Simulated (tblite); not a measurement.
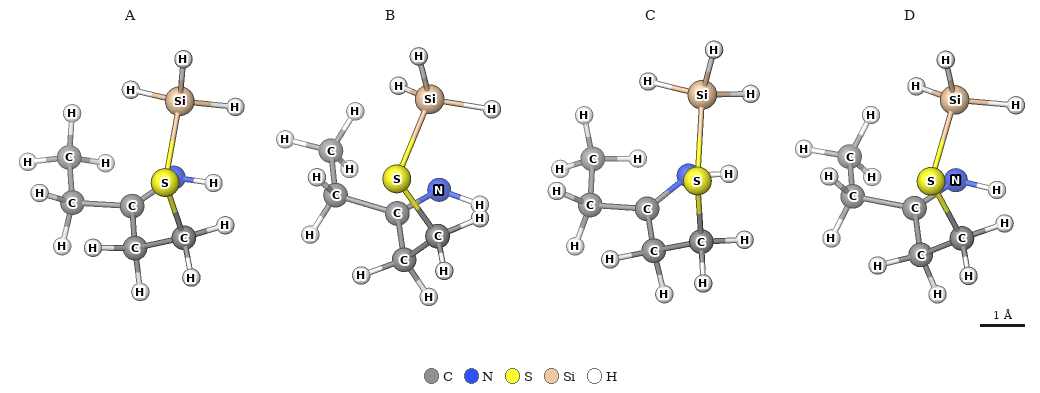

4 geometries from one relaxation of C₅H₁₃NSSi, in shuffled order. A ball-and-stick model, seen from a free direction.

Level of theory: tblite, GFN2-xTB geometry optimisation, gas phase. 

Order the frames from highest to lowest energy.

C, A, D, B. They are steps 0, 43, 85, 158, at +20.0 kcal/mol, +1.56 kcal/mol, +0.54 kcal/mol relative to the last. The energy falls by 20.0 kcal/mol in 158 geometry steps. The largest move after the best rigid fit is that of an H atom, 1.13 Å. By element the largest moves are H 1.13 Å, S 0.94 Å, N 0.52 Å, Si 0.40 Å, C 0.39 Å. Some distances before and after: C–S 1.766 → 1.832 Å, C–C 1.453 → 1.516 Å, C–N 1.303 → 1.259 Å, C–H 1.132 → 1.090 Å. Among the angles between lasting bonds that change: C–S–Si 119.9° → 103.2°, S–Si–H 113.7° → 102.5°, C–C–C 119.0° → 111.5°. Among other motions, groups turn about C–C by about 35°, C–S by about 30°, C–C by about 30°.

The GFN2-xTB geometry optimisation behind this (21 atoms in its input) took 1.5 s on one thread of Intel Xeon Platinum 8488C, with a peak memory of 0.18 GiB. The host was shared, so the time is rough.
